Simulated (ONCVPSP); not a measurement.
# Pseudopotential generation for germanium: ONCV, PBE

Do these settings give a usable potential? It is generated, then checked for transferability, scattering, ghosts and hardness.

The numbers are computed with ONCVPSP 4.0.1.1 (patched build) (PBE, scalar-relativistic, spin-unpolarised reference atom).

## (1) The design

Typed settings, in words:

```
element                 : germanium (Ge, Z = 32)
type                    : optimised norm-conserving Vanderbilt (ONCV)
frozen core             : [Ar]
valence charge          : 14
reference configuration : 3d10 4s2 4p2
partial waves           : 4s: rc 1.65 bohr, ncon 5, nbas 8, qcut 3.5 1/bohr, 3 projectors, debl 0.8 Ha; 4p: rc 2.25 bohr, ncon 4, nbas 7, qcut 3.6 1/bohr, 2 projectors, debl 1.3 Ha; 3d: rc 1.10 bohr, ncon 4, nbas 8, qcut 12.7 1/bohr, local
local potential         : the d channel
core correction         : Teter function, fcfact 1.5, rcfact 1.4
```

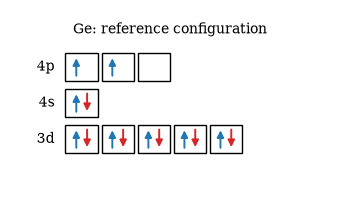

The outer shells as boxes. The arrows follow Hund's rule for the drawing; the calculation itself is spin-unpolarised.

An earlier all-electron run gives the scale for the radii.

All-electron outer shells of the reference configuration (PBE, scalar-relativistic, ld1.x):

```csv
shell,level (eV),outermost node (bohr),outermost maximum (bohr)
3s,-168.49,0.26,0.54
3p,-115.62,0.23,0.54
3d,-29.31,–,0.50
4s,-11.73,0.77,1.75
4p,-3.90,0.82,2.22
```

## (2) Generating the potential

Ge.dat reads:

```
# ATOM AND REFERENCE CONFIGURATION
# atsym  z   nc   nv     iexc    psfile
  Ge 32.00    5    3        4      upf
#
#   n    l    f
    1    0    2.00
    2    0    2.00
    2    1    6.00
    3    0    2.00
    3    1    6.00
    3    2   10.00
    4    0    2.00
    4    1    2.00
#
# PSEUDOPOTENTIAL AND OPTIMIZATION
# lmax
    2
#
#   l,   rc,      ep,       ncon, nbas, qcut
    0    1.65    0.00    5    8    3.50
    1    2.25    0.00    4    7    3.60
    2    1.10    0.00    4    8   12.70
#
# LOCAL POTENTIAL
# lloc, lpopt,  rc(5),   dvloc0
    2    5    1.10    0.00
#
# VANDERBILT-KLEINMAN-BYLANDER PROJECTORs
# l, nproj, debl
    0    3    0.80
    1    2    1.30
    2    0    1.80
#
# MODEL CORE CHARGE
# icmod, fcfact, rcfact
    3    1.50    1.40
#
# LOG DERIVATIVE ANALYSIS
# epsh1, epsh2, depsh
   -3.00    5.00    0.02
#
# OUTPUT GRID
# rlmax, drl
    6.00    0.01
#
# TEST CONFIGURATIONS
# ncnf
    4
# nvcnf
#   n    l    f
    3
    3    2   10.00
    4    0    2.00
    4    1    1.00
#
    3
    3    2   10.00
    4    0    2.00
    4    1    0.00
#
    3
    3    2   10.00
    4    0    1.00
    4    1    0.00
#
    3
    3    2   10.00
    4    0    2.00
    4    1    1.50
#
```

Run with:

```
$ oncvpsp.x < Ge.dat > Ge.out
```

The output, Ge.out (without the consistency checks and plot data):

```text
ONCVPSP  (Optimized Norm-Conservinng Vanderbilt PSeudopotential)
scalar-relativistic version 4.0.1.1, modified

#   n    l    f        energy (Ha)
    1    0    2.00    -4.0281571E+02
    2    0    2.00    -5.0412488E+01
    2    1    6.00    -4.4051811E+01
    3    0    2.00    -6.1919266E+00
    3    1    6.00    -4.2489733E+00
    3    2   10.00    -1.0771536E+00
    4    0    2.00    -4.3112376E-01
    4    1    2.00    -1.4315416E-01

Reference configufation results
  iterations    25
  all-electron total energy (Ha)   -2.09883316D+03

Begin loop to  construct optimized pseudo wave functions
and semi-local pseudopoentials for all angular momenta

   Wellstate for l =  0  n =  5
     eigenvalue =   0.3689
     asymptotic potential =   0.8689
     half-point radius =  4.8402

   Wellstate for l =  0  n =  6
     eigenvalue =   1.1689
     asymptotic potential =   1.6689
     half-point radius =  5.0383

Calculating optimized projector #   1

 for l=   0

    Fraction of norm inside rc  0.304886
    Optimizing pswf for qcut=   3.50 a_B^-1,  ecut=   6.11 Ha
    Residual kinetic energy error=  6.94D-03 Ha

    Energy error per electron        Cutoff
         Ha          eV             Ha
         0.01000     0.27211        5.60
         0.00100     0.02721       14.92
         0.00010     0.00272       34.93
         0.00001     0.00027       43.14

Calculating optimized projector #   2

 for l=   0

    Fraction of norm inside rc  0.122551
    Optimizing pswf for qcut=   3.50 a_B^-1,  ecut=   6.11 Ha
    Residual kinetic energy error=  7.23D-03 Ha

    Energy error per electron        Cutoff
         Ha          eV             Ha
         0.01000     0.27211        5.58
         0.00100     0.02721       30.36
         0.00010     0.00272       71.87
         0.00001     0.00027       83.97

Calculating optimized projector #   3

 for l=   0

    Fraction of norm inside rc  0.089737
    Optimizing pswf for qcut=   3.50 a_B^-1,  ecut=   6.11 Ha
    Residual kinetic energy error=  1.17D-02 Ha

    Energy error per electron        Cutoff
         Ha          eV             Ha
         0.01000     0.27211        6.51
         0.00100     0.02721       38.74
         0.00010     0.00272       72.88
         0.00001     0.00027       83.95

   Wellstate for l =  1  n =  6
     eigenvalue =   1.1568
     asymptotic potential =   1.6568
     half-point radius =  5.5612

Calculating optimized projector #   1

 for l=   1

    Fraction of norm inside rc  0.346969
    Optimizing pswf for qcut=   3.60 a_B^-1,  ecut=   6.49 Ha
    Residual kinetic energy error=  2.77D-04 Ha

    Energy error per electron        Cutoff
         Ha          eV             Ha
         0.01000     0.27211        1.79
         0.00100     0.02721        3.02
         0.00010     0.00272       13.07
         0.00001     0.00027       27.05

Calculating optimized projector #   2

 for l=   1

    Fraction of norm inside rc  0.127650
    Optimizing pswf for qcut=   3.60 a_B^-1,  ecut=   6.49 Ha
    Residual kinetic energy error=  1.08D-03 Ha

    Energy error per electron        Cutoff
         Ha          eV             Ha
         0.01000     0.27211        2.79
         0.00100     0.02721        6.51
         0.00010     0.00272       15.14
         0.00001     0.00027       29.00

Calculating optimized projector #   1

 for l=   2

    Fraction of norm inside rc  0.847047
    Optimizing pswf for qcut=  12.71 a_B^-1,  ecut=  80.79 Ha
    Residual kinetic energy error=  2.14D-04 Ha

    Energy error per electron        Cutoff
         Ha          eV             Ha
         0.01000     0.27211       64.91
         0.00100     0.02721       74.27
         0.00010     0.00272      111.71
         0.00001     0.00027      207.43

Construct Vanderbilt / Kleinmman-Bylander projectors

B matrix Hermiticity error, ll=   0
   1   2    3.9652E-05
   1   3   -7.8103E-05
   2   3    2.8360E-05

  Orthonormal projector coefficients -4.2633E+01  1.9722E+01  1.7661E+00

B matrix Hermiticity error, ll=   1
   1   2   -4.7236E-05

  Orthonormal projector coefficients  1.0163E+01  6.1816E-01

Model core correction analysis
  based on d2Exc/dn_idn_j

d2excae - all-electron derivatives

   -3.327379D-02   -5.844769D-03   -2.590945D-03
   -5.844301D-03   -3.187473D-02   -2.444178D-02
   -2.590760D-03   -2.444037D-02   -2.623767D-02

d2excps - pseudofunction derivatives with no core correction

   -5.166487D-02   -6.296079D-03   -2.718983D-03
   -6.295412D-03   -3.308374D-02   -2.481281D-02
   -2.718803D-03   -2.481186D-02   -2.631393D-02

rms 2nd derivative error    6.150112E-03

rmatch, rhocmatch    0.5027   59.7508

Teter function model core charge with specified parameters

d2excps - pseudofunction derivatives with core correction

   -4.620948D-02   -6.244838D-03   -2.702109D-03
   -6.244165D-03   -3.307395D-02   -2.480882D-02
   -2.701926D-03   -2.480787D-02   -2.631228D-02

rms 2nd derivative error    4.338334E-03

Pseudoatom total energy  -90.198385

Diagnostic tests using Vanderbilt-Kleinman-Bylander pseudopotentials
  1 or more projectors used as specified by nproj input data

   l    rcore       rmatch      e in        delta e   norm test  slope test

   0   1.6531594   1.7033529  -0.4311238  -0.0000019   1.0000342   0.9999593
   0   1.6531594   1.7033529   0.3688762   0.0000040   1.0001409   1.0001409
   0   1.6531594   1.7033529   1.1688762   0.0000048   1.0001899   1.0001899

   1   2.2563670   2.3248752  -0.1431542   0.0000000   1.0000323   1.0000673
   1   2.2563670   2.3248752   1.1568458   0.0000010   1.0001149   1.0001149

   2   1.1006571   1.1340755  -1.0771536  -0.0000098   0.9999934   1.0000209

 Testing for bound ghosts
   n   l    E NL Schr. Eq   E Basis Diag.   E Cutoff

       0                       -6.557330    126.87  WARNING - GHOST(-)
       0                       -4.729288    126.87  WARNING - GHOST(-)
   1   0       -0.431126       -0.422558    126.87

       1                       -0.747197     43.38  WARNING - GHOST(-)
   2   1       -0.143154       -0.136471     43.38

 Testing for highly-localized positive-energy ghosts
       l    <radius>/rc     E Basis Diag.   E Cutoff

       0        0.813163       18.425687    126.87  WARNING - GHOST(+)

Test configuration 0

   n   l     f        eae           eps        diff
   1   0  2.0000 -402.81570560
   2   0  2.0000  -50.41248757
   2   1  6.0000  -44.05181077
   3   0  2.0000   -6.19192659
   3   1  6.0000   -4.24897334
   3   2 10.0000   -1.07715362   -1.07716341   -9.79D-06
   4   0  2.0000   -0.43112376   -0.43112565   -1.89D-06
   4   1  2.0000   -0.14315416   -0.14315416    0.00D+00

    Total energies and differences
      AE_ref= -2.09883316D+03  AE_tst= -2.09883316D+03  dif=  0.00D+00
      PS_ref= -9.01983848D+01  PS_tst= -9.01983848D+01  dif= -5.68D-14
      PSP excitation error=  5.68D-14

Test configuration 1

   n   l     f        eae           eps        diff
   1   0  2.0000 -403.15060002
   2   0  2.0000  -50.74465659
   2   1  6.0000  -44.38432619
   3   0  2.0000   -6.52362329
   3   1  6.0000   -4.58069972
   3   2 10.0000   -1.40818962   -1.40705302    1.14D-03
   4   0  2.0000   -0.72980429   -0.72988387   -7.96D-05
   4   1  1.0000   -0.41315242   -0.41321241   -6.00D-05

    Total energies and differences
      AE_ref= -2.09883316D+03  AE_tst= -2.09855959D+03  dif=  2.74D-01
      PS_ref= -9.01983848D+01  PS_tst= -8.99247540D+01  dif=  2.74D-01
      PSP excitation error= -6.07D-05

Test configuration 2

   n   l     f        eae           eps        diff
   1   0  2.0000 -403.55957955
   2   0  2.0000  -51.14734444
   2   1  6.0000  -44.78776752
   3   0  2.0000   -6.92516083
   3   1  6.0000   -4.98220147
   3   2 10.0000   -1.80786425   -1.80481056    3.05D-03
   4   0  2.0000   -1.07491036   -1.07494356   -3.32D-05

    Total energies and differences
      AE_ref= -2.09883316D+03  AE_tst= -2.09799220D+03  dif=  8.41D-01
      PS_ref= -9.01983848D+01  PS_tst= -8.93572090D+01  dif=  8.41D-01
      PSP excitation error= -2.23D-04

Test configuration 3

   n   l     f        eae           eps        diff
   1   0  2.0000 -404.08879965
   2   0  2.0000  -51.66384468
   2   1  6.0000  -45.30535013
   3   0  2.0000   -7.44173834
   3   1  6.0000   -5.49827965
   3   2 10.0000   -2.31871468   -2.31122186    7.49D-03
   4   0  1.0000   -1.48670540   -1.48433372    2.37D-03

    Total energies and differences
      AE_ref= -2.09883316D+03  AE_tst= -2.09671363D+03  dif=  2.12D+00
      PS_ref= -9.01983848D+01  PS_tst= -8.80793892D+01  dif=  2.12D+00
      PSP excitation error=  5.27D-04

Test configuration 4

   n   l     f        eae           eps        diff
   1   0  2.0000 -402.97252862
   2   0  2.0000  -50.56834206
   2   1  6.0000  -44.20779277
   3   0  2.0000   -6.34761581
   3   1  6.0000   -4.40468137
   3   2 10.0000   -1.23263510   -1.23217515    4.60D-04
   4   0  2.0000   -0.57328375   -0.57332034   -3.66D-05
   4   1  1.5000   -0.27134665   -0.27136861   -2.20D-05

    Total energies and differences
      AE_ref= -2.09883316D+03  AE_tst= -2.09873018D+03  dif=  1.03D-01
      PS_ref= -9.01983848D+01  PS_tst= -9.00953951D+01  dif=  1.03D-01
      PSP excitation error= -1.80D-05
```

It took 3.9 s on 1 thread of Neoverse-V1, shared host.

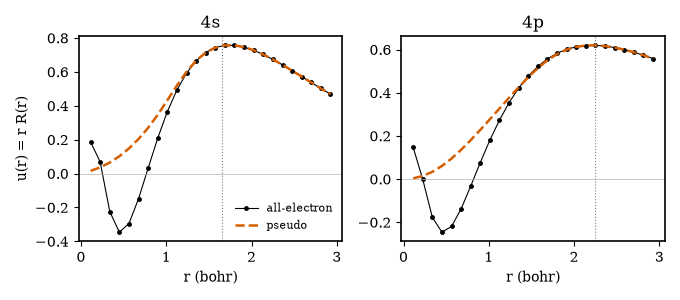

Bound waves of the atom and their pseudo partners (4s, 4p), with the matching radii dotted. The curves join 26 sampled radii, too few to resolve the innermost nodes.

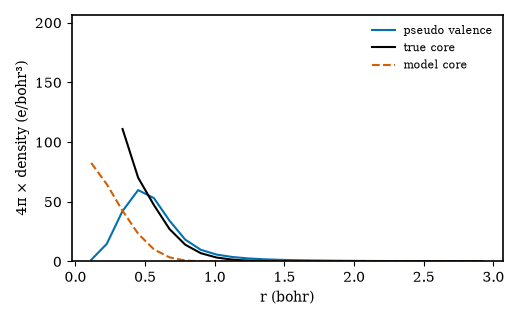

Valence density, true core and model core. The true core is left out near the nucleus, where the program caps it.

## (3) Transferability, from the output's test configurations

Excitation and ionisation energies from 3d10 4s2 4p2, with the error of the potential.

```csv
valence configuration,charge,ΔE all-electron (eV),error AE − PS (meV)
3d10 4s2 4p1,+1,7.444,-1.7
3d10 4s2 4p0,+2,22.883,-6.1
3d10 4s1 4p0,+3,57.675,+14
3d10 4s2 4p1.5,+0.5,2.802,-0.5
```

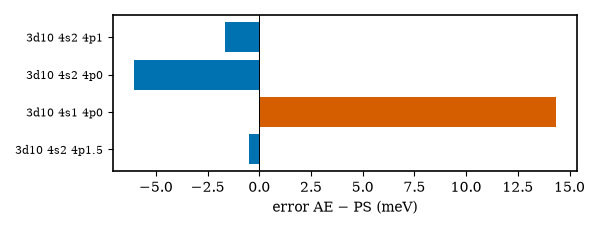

Error of the potential in each test configuration.

## (4) Scattering by logarithmic derivatives

Taken from the files of the generation run. The phase is arctan(r·R′/R) of the radial function R, unwrapped, with energies in Ha. A pole is an energy at which the radial function vanishes at the test radius. The pseudo phase is shifted by a multiple of π to meet the all-electron one at the reference energy. Levels narrower than the energy grid can be missing from the poles. The last column is the largest difference on the grid between −0.5 and +0.5 Ha.

```tsv
channel	radius (bohr)	reference (Ha)	poles AE	poles PS	window around the reference with phases within 0.05 rad (Ha)	largest difference near zero (rad)
s	1.67	-0.43	2.54	2.54	the whole range	0.000
p	2.28	-0.14	1.04	-0.75, 1.04	above -0.7	0.000
d	1.11	-1.08	-0.07	0.06	-1.7 to 0.6	0.039
```

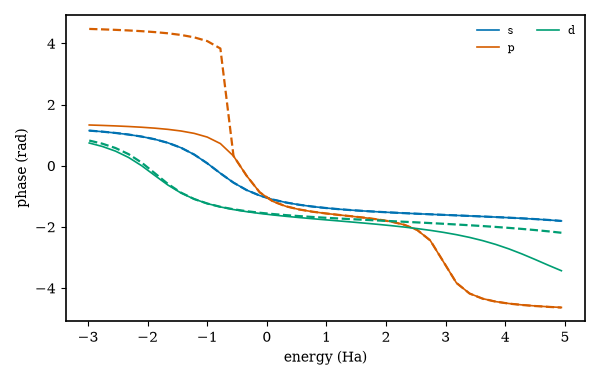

All-electron (solid) and pseudo (dashed) phases against energy.

## (5) Plane-wave cutoff and ghosts

Read off the output, the cutoffs (Ha) at which the residual kinetic energy of the hardest occupied pseudo-wave falls to 1 and 0.1 mHa per electron: 74 Ha and 112 Ha.

The program's own ghost test: GHOST(-) flagged for s at -178.4 eV, s at -128.7 eV, p at -20.3 eV; GHOST(+) flagged for s at 501.4 eV.

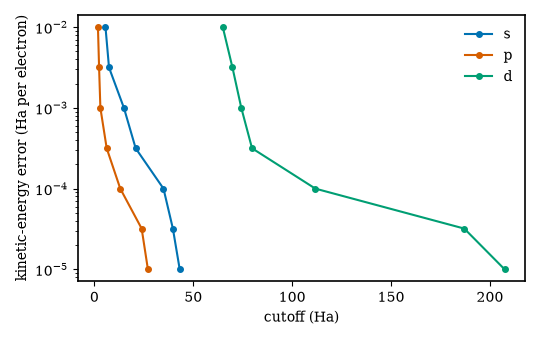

Convergence profile of the first projector's wave in each channel.

## (6) What came out

| quantity | value |
| --- | --- |
| cutoffs for 1 and 0.1 mHa per electron, occupied waves | 74 Ha and 112 Ha |
| bound ghosts | s at -178.43 eV, s at -128.69 eV, p at -20.33 eV |
| GHOST(+) flags | s at 501 eV |
| largest test error (AE − PS) | +14 meV, for 3d10 4s1 4p0 |
| largest phase difference near zero energy, channels read | 0.039 rad |
| rms error of d²Exc/dn², without and with the model core | 6.15 and 4.34 mHa |

In words: It has a bound ghost (s, p), a state that the atom doesn't have, and that rules the file out. Close by lies the frozen 3s level (-168.5 eV). The worst unpolarised test, 3d10 4s1 4p0, is off by 14 meV on 57.7 eV; by total energies transferability rates as good. Atomic tests can pass in spite of a ghost, since they solve only for the levels asked. By its cutoff, 74 Ha for the looser tolerance, it is very hard. At the looser tolerance the 3d wave is the slowest; 4s needs 15 Ha. Of the channels read, d scatters worst near zero energy, by up to 0.04 rad (at the energies tabulated). The program also flags highly localised states, GHOST(+) (s).
